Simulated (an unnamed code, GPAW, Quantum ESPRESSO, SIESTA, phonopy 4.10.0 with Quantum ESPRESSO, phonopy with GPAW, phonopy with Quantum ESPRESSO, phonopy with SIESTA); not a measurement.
# Si3Ru (Pm-3m): frozen phonons in the unit cell

Is this structure of Si3Ru (Pm-3m) stable at the zone centre, and do the programs agree?

Method: DFT LDA, scalar-relativistic, plane waves, JTH PAW pseudopotentials (first level), in Quantum ESPRESSO 7.5.

The structure was built from a prototype and need not be the compound's stable phase.

**1. The starting structure**

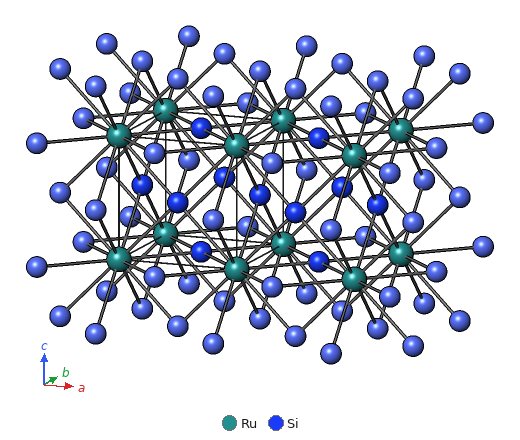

Start, viewed slightly off an axis; ruthenium teal, silicon blue. 2×1×1 cells are drawn. Some periodic images of atoms are drawn too.

**2. A probe with smearing**

A cheap run with smearing and empty bands tells whether the crystal has a gap, which sets the smearing width and the k meshes later on.

This step: DFT PBEsol, scalar-relativistic, plane waves, PAW; PAW set soft_1 (unnamed code).

input.yaml reads:

```yaml
crystal:
  lattice:
    - [3.83386172, 0.0, 0.0]
    - [0.0, 3.83386172, 0.0]
    - [0.0, 0.0, 3.83386172]
  atoms:
    - { symbol: Ru, position: [0.0, 0.0, 0.0] }
    - { symbol: Si, position: [0.0, 0.5, 0.5] }
    - { symbol: Si, position: [0.5, 0.0, 0.5] }
    - { symbol: Si, position: [0.5, 0.5, 0.0] }
kpoints:
  mp_grid: { grid: [6, 6, 6] }
hamiltonian:
  xc: pbesol
  pseudopotentials: { kind: paw, paw: { folder: soft_1 }, xc_functional: pbe }
scf:
  occupations: { method: gaussian, width: 0.1 }
output:
  forces: true
  stress: true
  eigenvalues: true
```

Run with:

```console
dft run input.yaml --threads 2 --pin off --max-ram 5120MiB --backend cpu --events-out ev --progress --plain --runs-dir out
```

Numbers of over 12 decimals in the logs are rounded to 6 here.

Log:

```text
Engine: dft, aarch64-unknown-linux-gnu
Pseudopotentials: kind: paw
Pseudopotential: Ru, paw, valence charge 16, recommended cutoff 420 eV (normal), soft_1/Ru.paw
Pseudopotential: Si, paw, valence charge 4, recommended cutoff 420 eV (normal), soft_1/Si.paw
Functional definition: PBEsol
  exchange = pbesol_x
  correlation = pbesol_c
Crystal: 4 atoms, lattice volume = 56.352 Å³
Basis set: ecut = 420 eV, 1141 PW (Γ), exchange–correlation on 54×54×54 points (8 copies of the dense FFT grid, shifted against one another)
Bands: 18, of which v1, the nominal top of the filled ones, is band 14 counted from 1 (13 counted from 0)
Symmetry: 48 space group operations
Space group: Pm-3m (ITA 221), of the structure as read, at distance tolerance 3.8e-5 Å
k-points: 20 of 216
Non-local potential: Ru, projectors of the file, l = 0: 3, l = 1: 2, l = 2: 2, l = 3: 1
Non-local potential: Si, projectors of the file, l = 0: 2, l = 1: 2, l = 2: 1
[...]
E_closure    = 0.000000  (closes the sum)
  Σ components = -7680.208903   (vs F -7680.208903, Δ=0.00e0)
--- Forces (eV/Å), atoms counted from 1 ---
  atom   1  Ru    -0.00000000     0.00000000     0.00000000
  atom   2  Si    -0.00000000    -0.00000000    -0.00000000
  atom   3  Si    -0.00000000     0.00000000    -0.00000000
  atom   4  Si    -0.00000000     0.00000000    -0.00000000
  max |Σ_I F_I| component: 1.30e-30 eV/Å
--- Stress (GPa, compression-positive) ---
       -9.744106       0.000000       0.000000
        0.000000      -9.744106       0.000000
        0.000000       0.000000      -9.744106
  P = ⅓ Tr σ = -9.7441 GPa (-97.441 kbar)
--- Band table (eV; the first three rows and the last of 20) ---
  k-point 0: bands = [... 10 lower, 11.5819, 11.5819, 11.5819, 13.6901, 14.9243, 14.9243, 16.9720, 16.9720]
  k-point 1: bands = [... 10 lower, 11.6317, 11.7959, 11.7959, 13.7818, 14.3145, 15.7828, 16.8977, 16.8977]
  k-point 2: bands = [... 10 lower, 11.7355, 12.1093, 12.3730, 12.3730, 14.2983, 15.7236, 15.7236, 17.1195]
  k-point 19: bands = [... 10 lower, 8.5534, 12.6582, 12.6582, 13.1167, 14.2882, 14.2882, 14.2882, 22.4483]
[key lines of the parts left out:]
SCF converged after 7 iterations
Free energy (F): -7680.208903 eV
Fermi energy:    13.827063 eV
```

Elapsed: 1.5 s, on 2 threads of Arm Neoverse V1, shared host; peak memory 0.31 GiB.

Worked out from the results:

```
pressure          : -9.744 GPa
volume per atom   : 14.09 Å³
gap on the k-mesh : 0 eV
```

No gap opens on this mesh, so smearing is kept; the start stands at -9.7 GPa.

**3. Relaxing the cell, Quantum ESPRESSO LDA**

A level has its own equilibrium cell, which is sought here; levels that aren't relaxed below take the first one's cell. Plane waves with JTH PAW potentials: the basis doesn't move with the atoms and converges with the cutoff.

This step: DFT LDA, scalar-relativistic, plane waves, JTH PAW pseudopotentials (Quantum ESPRESSO 7.5).

relax.py reads:

```python
import os
import numpy as np
from ase.io import read, write
from ase.calculators.espresso import Espresso, EspressoProfile
from ase.constraints import FixSymmetry
from ase.optimize import BFGS
from ase.filters import FrechetCellFilter

def calculator(label):
    return Espresso(profile=EspressoProfile(command='mpirun -n 2 pw.x -nk 2', pseudo_dir=os.path.abspath('pseudo')), directory=label,
                    pseudopotentials={'Ru': 'Ru.upf', 'Si': 'Si.upf'}, kpts=(12, 12, 12),
                    input_data=dict(ecutwfc=54.0, ecutrho=270.0, occupations='smearing', smearing='fd', degauss=0.00735, conv_thr=1e-10,
                                    mixing_beta=0.7, electron_maxstep=200, tprnfor=True, tstress=True))

atoms = read('POSCAR')
atoms.set_constraint(FixSymmetry(atoms, symprec=1e-3))
atoms.calc = calculator('relax')
opt = BFGS(FrechetCellFilter(atoms), trajectory='relax.traj')
if not opt.run(fmax=0.002, steps=80):
    raise RuntimeError('relaxation not converged')
print('cell', atoms.cell.cellpar().round(4), 'volume per atom', round(atoms.get_volume() / len(atoms), 4))
```

POSCAR reads:

```
Ru Si
 1.0000000000000000
     3.8338617199999998    0.0000000000000000    0.0000000000000000
     0.0000000000000000    3.8338617199999998    0.0000000000000000
     0.0000000000000000    0.0000000000000000    3.8338617199999998
 Ru  Si 
   1   3
Direct
  0.0000000000000000  0.0000000000000000  0.0000000000000000
  0.0000000000000000  0.5000000000000000  0.5000000000000000
  0.5000000000000000  0.0000000000000000  0.5000000000000000
  0.5000000000000000  0.5000000000000000  0.0000000000000000
```

Run with:

```console
python relax.py
```

Log:

```text
[clock times left out]
Step          Energy          fmax
BFGS:    0    -7572.811794        0.996940
BFGS:    1    -7572.851908        0.884312
BFGS:    2    -7572.983681        0.136827
BFGS:    3    -7572.986495        0.015055
BFGS:    4    -7572.986518        0.000155
cell [ 3.7275  3.7275  3.7275 90.     90.     90.    ] volume per atom 12.9474
```

The steps of the relaxation:

| step | energy less that of the first step (eV) | volume (Å³) |
| --- | --- | --- |
| 1 | 0.0000 | 56.35 |
| 2 | -0.0401 | 55.75 |
| 3 | -0.1719 | 51.27 |
| 4 | -0.1747 | 51.85 |
| 5 | -0.1747 | 51.79 |

```csv
"conventional cell, symmetrised",before,after,change
a (Å),3.834,3.727,-2.8 %
b (Å),3.834,3.727,-2.8 %
c (Å),3.834,3.727,-2.8 %
volume (Å³/atom),14.09,12.95,-8.1 %
```

Final coordinates:

```xyz
4
Lattice="3.7275 0.0000 0.0000 0.0000 3.7275 0.0000 0.0000 0.0000 3.7275" Properties=species:S:1:pos:R:3 pbc="T T T"
Ru    0.0000    0.0000    0.0000
Si    0.0000    1.8637    1.8637
Si    1.8637    0.0000    1.8637
Si    1.8637    1.8637    0.0000
```

Numbers from this step:

```
volume per atom : 12.95 Å³
```

The cutoff is raised for this step, since the stress converges more slowly than the forces and a low one would shrink the cell.

**4. Displaced cells, Quantum ESPRESSO LDA (own cell)**

At the zone centre all cells move alike, so single atoms of the unit cell are moved, by 0.02 Å along the few directions that symmetry leaves unlike.

forces.py reads:

```python
import os
import numpy as np
from ase.io import read, write
from ase.calculators.espresso import Espresso, EspressoProfile
from glob import glob

def calculator(label):
    return Espresso(profile=EspressoProfile(command='mpirun -n 2 pw.x -nk 2', pseudo_dir=os.path.abspath('pseudo')), directory=label,
                    pseudopotentials={'Ru': 'Ru.upf', 'Si': 'Si.upf'}, kpts=(12, 12, 12),
                    input_data=dict(ecutwfc=40.0, ecutrho=200.0, occupations='smearing', smearing='fd', degauss=0.00735, conv_thr=1e-10,
                                    mixing_beta=0.7, electron_maxstep=200, tprnfor=True, tstress=False))

forces = []
for name in sorted(glob('POSCAR-*')):
    atoms = read(name, format='vasp')
    atoms.calc = calculator(name.replace('POSCAR', 'disp'))
    forces.append(atoms.get_forces())
    print(name, 'energy', round(atoms.get_potential_energy(), 6), 'eV  largest force', round(float(abs(forces[-1]).max()), 5), 'eV/A', flush=True)
np.save('forces.npy', np.array(forces))
```

POSCAR reads:

```
Ru Si
 1.0000000000000000
     3.7274740999999976    0.0000000000000000    0.0000000000000000
     0.0000000000000000    3.7274740999999976    0.0000000000000000
     0.0000000000000000    0.0000000000000000    3.7274740999999976
 Ru  Si 
   1   3
Direct
  0.0000000000000000  0.0000000000000000  0.0000000000000000
  0.0000000000000000  0.5000000000000000  0.5000000000000000
  0.5000000000000000  0.0000000000000000  0.5000000000000000
  0.5000000000000000  0.5000000000000000  0.0000000000000000
```

displace.py reads:

```python
import phonopy
from phonopy.interface.calculator import read_crystal_structure, write_supercells_with_displacements

cell, info = read_crystal_structure('POSCAR', interface_mode='vasp')
ph = phonopy.Phonopy(cell, supercell_matrix=[1, 1, 1], primitive_matrix='P')
ph.generate_displacements(distance=0.02)
write_supercells_with_displacements('vasp', ph.supercell, ph.supercells_with_displacements)
ph.save('phonopy_disp.yaml')
print(len(ph.supercells_with_displacements), 'displaced supercells of', len(ph.supercell), 'atoms')
```

Run with:

```console
python displace.py
python forces.py
```

Log:

```text
POSCAR-001 energy -7572.983191 eV  largest force 0.07782 eV/A
POSCAR-002 energy -7572.982227 eV  largest force 0.05513 eV/A
```

Hardware: 2 MPI ranks.

The largest force components lie between 0.055 and 0.078 eV/Å. The forces are taken at 40 Ry, well under the cutoff of the relaxation, so they carry a larger basis error.

**5. From forces to phonons, Quantum ESPRESSO LDA (own cell)**

Forces over shifts give the constants, symmetry fills in the rest, and the drift of the forces is removed so that the acoustic modes vanish at Γ.

phonons.py reads:

```python
import numpy as np
import phonopy

ph = phonopy.load('phonopy_disp.yaml', produce_fc=False, is_nac=False)
f = np.load('forces.npy')
ph.forces = f - f.mean(axis=1, keepdims=True)
ph.produce_force_constants()
ph.symmetrize_force_constants()
ph.run_qpoints([[0, 0, 0]])
print('THz', np.round(ph.qpoints.frequencies[0], 3))
ph.set_irreps([0, 0, 0], degeneracy_tolerance=0.05)
ph.show_irreps()
```

Run with:

```console
python phonons.py
```

Log:

```text
THz [-4.292 -4.292 -4.292 -0.    -0.     0.     4.183  4.183  4.183  8.744
  8.744  8.744]

-------------------------------
  Irreducible representations
-------------------------------
q-point: [0. 0. 0.]
Point group: m-3m
Point group at q-point: m-3m

Original rotation matrices:

     1         2         3         4         5         6
 --------  --------  --------  --------  --------  --------
  1  0  0  -1  0  0   0 -1  0   0  1  0  -1  0  0   1  0  0
  0  1  0   0 -1  0   1  0  0  -1  0  0   0 -1  0   0  1  0
  0  0  1   0  0 -1   0  0  1   0  0 -1   0  0  1   0  0 -1

     7         8         9        10        11        12
 --------  --------  --------  --------  --------  --------
  0  1  0   0 -1  0   1  0  0  -1  0  0   0 -1  0   0  1  0
 -1  0  0   1  0  0   0 -1  0   0  1  0  -1  0  0   1  0  0
  0  0  1   0  0 -1   0  0 -1   0  0  1   0  0 -1   0  0  1

    13        14        15        16        17        18
 --------  --------  --------  --------  --------  --------
 -1  0  0   1  0  0   0  1  0   0 -1  0   0  0  1   0  0 -1
  0  1  0   0 -1  0   1  0  0  -1  0  0   1  0  0  -1  0  0
  0  0 -1   0  0  1   0  0 -1   0  0  1   0  1  0   0 -1  0

    19        20        21        22        23        24
 --------  --------  --------  --------  --------  --------
  0  0  1   0  0 -1   0  0  1   0  0 -1   0  0  1   0  0 -1
  0 -1  0   0  1  0  -1  0  0   1  0  0   0  1  0   0 -1  0
  1  0  0  -1  0  0   0 -1  0   0  1  0  -1  0  0   1  0  0

    25        26        27        28        29        30
 --------  --------  --------  --------  --------  --------
  0  0 -1   0  0  1   0  0 -1   0  0  1   0  0 -1   0  0  1
  1  0  0  -1  0  0   0 -1  0   0  1  0  -1  0  0   1  0  0
  0 -1  0   0  1  0  -1  0  0   1  0  0   0  1  0   0 -1  0

    31        32        33        34        35        36
 --------  --------  --------  --------  --------  --------
  0  0 -1   0  0  1   0  1  0   0 -1  0   1  0  0  -1  0  0
[...]
37        38        39        40        41        42
 --------  --------  --------  --------  --------  --------
[...]
43        44        45        46        47        48
 --------  --------  --------  --------  --------  --------
[...]
Transformation matrix:

 1.000  0.000  0.000
 0.000  1.000  0.000
 0.000  0.000  1.000

Rotation matrices after transformation matrix:

     E         i        C4        S4       C4^2       sgh
 --------  --------  --------  --------  --------  --------
[...]
C4        S4       C4^2       sgh       C2        sgd
 --------  --------  --------  --------  --------  --------
[...]
C4^2       sgh       C2        sgd       C3        S6
 --------  --------  --------  --------  --------  --------
[...]
C2        sgd       C3        S6        C4        S4
 --------  --------  --------  --------  --------  --------
[...]
C3        S6        C2        sgd       C3        S6
 --------  --------  --------  --------  --------  --------
[...]
C4        S4        C3        S6        C4        S4
 --------  --------  --------  --------  --------  --------
[...]
0  1  0   0 -1  0   0  0  1   0  0 -1   0  0  1   0  0 -1
  1  0  0  -1  0  0   1  0  0  -1  0  0   0 -1  0   0  1  0

    C3        S6        C2        sgd       C3        S6
 --------  --------  --------  --------  --------  --------
  0 -1  0   0  1  0  -1  0  0   1  0  0   0 -1  0   0  1  0
  0  0  1   0  0 -1   0  0  1   0  0 -1   0  0 -1   0  0  1
 -1  0  0   1  0  0   0  1  0   0 -1  0   1  0  0  -1  0  0

    C2        sgd       C3        S6        C4        S4
 --------  --------  --------  --------  --------  --------
 -1  0  0   1  0  0   0  1  0   0 -1  0   1  0  0  -1  0  0
  0  0 -1   0  0  1   0  0 -1   0  0  1   0  0 -1   0  0  1
  0 -1  0   0  1  0  -1  0  0   1  0  0   0  1  0   0 -1  0

Character table:

  1 (  -4.292): T1u
    ( 3,   0.0) ( 3, 180.0) ( 1,   0.0) ( 1, 180.0) ( 1, 180.0) ( 1,   0.0)
    ( 1,   0.0) ( 1, 180.0) ( 1, 180.0) ( 1,   0.0) ( 1, 180.0) ( 1,   0.0)
    ( 1, 180.0) ( 1,   0.0) ( 1, 180.0) ( 1,   0.0) ( 0,   0.0) ( 0,   0.0)
    ( 1, 180.0) ( 1,   0.0) ( 0,   0.0) ( 0,   0.0) ( 1,   0.0) ( 1, 180.0)
    ( 0,   0.0) ( 0,   0.0) ( 1, 180.0) ( 1,   0.0) ( 0,   0.0) ( 0,   0.0)
    ( 1,   0.0) ( 1, 180.0) ( 0,   0.0) ( 0,   0.0) ( 1,   0.0) ( 1, 180.0)
    ( 0,   0.0) ( 0,   0.0) ( 1, 180.0) ( 1,   0.0) ( 0,   0.0) ( 0,   0.0)
    ( 1, 180.0) ( 1,   0.0) ( 0,   0.0) ( 0,   0.0) ( 1,   0.0) ( 1, 180.0)

  4 (  -0.000): T1u
    ( 3,   0.0) ( 3, 180.0) ( 1,   0.0) ( 1, 180.0) ( 1, 180.0) ( 1,   0.0)
    ( 1,   0.0) ( 1, 180.0) ( 1, 180.0) ( 1,   0.0) ( 1, 180.0) ( 1,   0.0)
    ( 1, 180.0) ( 1,   0.0) ( 1, 180.0) ( 1,   0.0) ( 0,   0.0) ( 0,   0.0)
    ( 1, 180.0) ( 1,   0.0) ( 0,   0.0) ( 0,   0.0) ( 1,   0.0) ( 1, 180.0)
    ( 0,   0.0) ( 0,   0.0) ( 1, 180.0) ( 1,   0.0) ( 0,   0.0) ( 0,   0.0)
    ( 1,   0.0) ( 1, 180.0) ( 0,   0.0) ( 0,   0.0) ( 1,   0.0) ( 1, 180.0)
    ( 0,   0.0) ( 0,   0.0) ( 1, 180.0) ( 1,   0.0) ( 0,   0.0) ( 0,   0.0)
    ( 1, 180.0) ( 1,   0.0) ( 0,   0.0) ( 0,   0.0) ( 1,   0.0) ( 1, 180.0)

  7 (   4.183): T2u
[...]
10 (   8.744): T1u
    ( 3,   0.0) ( 3, 180.0) ( 1,   0.0) ( 1, 180.0) ( 1, 180.0) ( 1,   0.0)
    ( 1,   0.0) ( 1, 180.0) ( 1, 180.0) ( 1,   0.0) ( 1, 180.0) ( 1,   0.0)
    ( 1, 180.0) ( 1,   0.0) ( 1, 180.0) ( 1,   0.0) ( 0,   0.0) ( 0,   0.0)
    ( 1, 180.0) ( 1,   0.0) ( 0,   0.0) ( 0,   0.0) ( 1,   0.0) ( 1, 180.0)
    ( 0,   0.0) ( 0,   0.0) ( 1, 180.0) ( 1,   0.0) ( 0,   0.0) ( 0,   0.0)
    ( 1,   0.0) ( 1, 180.0) ( 0,   0.0) ( 0,   0.0) ( 1,   0.0) ( 1, 180.0)
    ( 0,   0.0) ( 0,   0.0) ( 1, 180.0) ( 1,   0.0) ( 0,   0.0) ( 0,   0.0)
    ( 1, 180.0) ( 1,   0.0) ( 0,   0.0) ( 0,   0.0) ( 1,   0.0) ( 1, 180.0)
```

Worked out from the results:

* highest optical zone-centre mode (no LO-TO term): 291.7 cm⁻¹
* lowest optical zone-centre mode: -143.2 cm⁻¹

No LO-TO term; unit eigenvectors of the mass-weighted matrix. The modes at Γ (shares of kinetic energy by element, %) (negative means imaginary):

| mode | frequency (cm⁻¹) | symmetry | Ru % | Si % |
| --- | --- | --- | --- | --- |
| 1 | -143.2 | T1u | 41 | 59 |
| 2 | -143.2 | T1u | 41 | 59 |
| 3 | -143.2 | T1u | 41 | 59 |
| 4 | 0.0 | T1u | 55 | 45 |
| 5 | 0.0 | T1u | 55 | 45 |
| 6 | 0.0 | T1u | 55 | 45 |
| 7 | 139.5 | T2u | 0 | 100 |
| 8 | 139.5 | T2u | 0 | 100 |
| 9 | 139.5 | T2u | 0 | 100 |
| 10 | 291.7 | T1u | 4 | 96 |
| 11 | 291.7 | T1u | 4 | 96 |
| 12 | 291.7 | T1u | 4 | 96 |

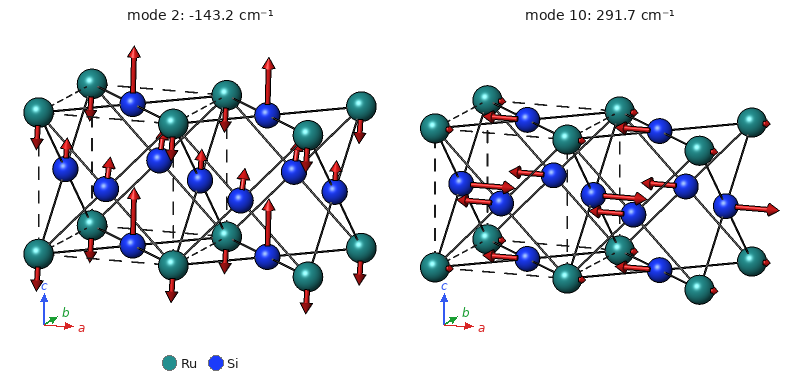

Displacement patterns of modes 2 and 10 at Γ; arrows are exaggerated. 2×1×1 cells are drawn. Some periodic images of atoms are drawn too.

The lowest optical mode at Γ is imaginary, 143i cm⁻¹.

**6. Relaxing the cell, GPAW LDA**

A level has its own equilibrium cell, which is sought here; levels that aren't relaxed below take the first one's cell. Plane waves don't move with the atoms and converge with the cutoff; the PAW setups add fixed atomic parts.

This step: DFT LDA, scalar-relativistic, plane waves, GPAW PAW setups (GPAW 26.7.0).

relax.py reads:

```python
import os
import numpy as np
from ase.io import read, write
from gpaw import GPAW, PW, FermiDirac
from ase.constraints import FixSymmetry
from ase.optimize import BFGS
from ase.filters import FrechetCellFilter

def calculator(label):
    return GPAW(mode=PW(650), xc='LDA', kpts={'size': (12, 12, 12), 'gamma': True}, occupations=FermiDirac(0.1),
                convergence={'forces': 1e-4, 'density': 1e-7}, maxiter=200, txt=label + '.txt')

atoms = read('POSCAR')
atoms.set_constraint(FixSymmetry(atoms, symprec=1e-3))
atoms.calc = calculator('relax')
opt = BFGS(FrechetCellFilter(atoms), trajectory='relax.traj')
if not opt.run(fmax=0.002, steps=80):
    raise RuntimeError('relaxation not converged')
print('cell', atoms.cell.cellpar().round(4), 'volume per atom', round(atoms.get_volume() / len(atoms), 4))
```

POSCAR is that of step 4.

Run with:

```console
mpirun -n 2 gpaw python relax.py
```

Log:

```text
[clock times left out]
Step          Energy          fmax
BFGS:    0      -27.973856        0.055582
BFGS:    1      -27.973988        0.047525
BFGS:    2      -27.974389        0.000302
cell [ 3.7326  3.7326  3.7326 90.     90.     90.    ] volume per atom 13.0007
cell [ 3.7326  3.7326  3.7326 90.     90.     90.    ] volume per atom 13.0007
```

Step by step:

```
step  energy less that of the first step (eV)  volume (Å³)
   1                                   0.0000        51.79
   2                                  -0.0001        51.82
   3                                  -0.0005        52.00
```

| conventional cell, symmetrised | before | after | change |
| --- | --- | --- | --- |
| a (Å) | 3.727 | 3.733 | +0.1 % |
| b (Å) | 3.727 | 3.733 | +0.1 % |
| c (Å) | 3.727 | 3.733 | +0.1 % |
| volume (Å³/atom) | 12.95 | 13.00 | +0.4 % |

Final coordinates:

```cif
data_structure
_symmetry_space_group_name_H-M 'P 1'
_symmetry_Int_Tables_number 1
_cell_length_a 3.7326
_cell_length_b 3.7326
_cell_length_c 3.7326
_cell_angle_alpha 90.000
_cell_angle_beta 90.000
_cell_angle_gamma 90.000
_cell_volume 52.00
loop_
_atom_site_label
_atom_site_type_symbol
_atom_site_fract_x
_atom_site_fract_y
_atom_site_fract_z
_atom_site_occupancy
Ru1 Ru 0.00000 0.00000 0.00000 1
Si2 Si 0.00000 0.50000 0.50000 1
Si3 Si 0.50000 0.00000 0.50000 1
Si4 Si 0.50000 0.50000 0.00000 1
```

Numbers from this step:

| Property | Result |
| --- | --- |
| volume per atom | 13.00 Å³ |

Its volume is 0.4 % above that of the first level. The cutoff is raised for this step, since the stress converges more slowly than the forces and a low one would shrink the cell.

[end of part 1 of 2]

[Host names and launcher messages were left out of these logs when they were recorded.]

[Logs are printed without paths, hosts, clocks, repeated set-up lines and the standing remarks that a program may print on its own settings, such as how far it seeks lower states.]

[Hosts, paths, dates, database ids (printed as entryN), source tags and the programs' standing remarks are cut or masked in the printed files.]
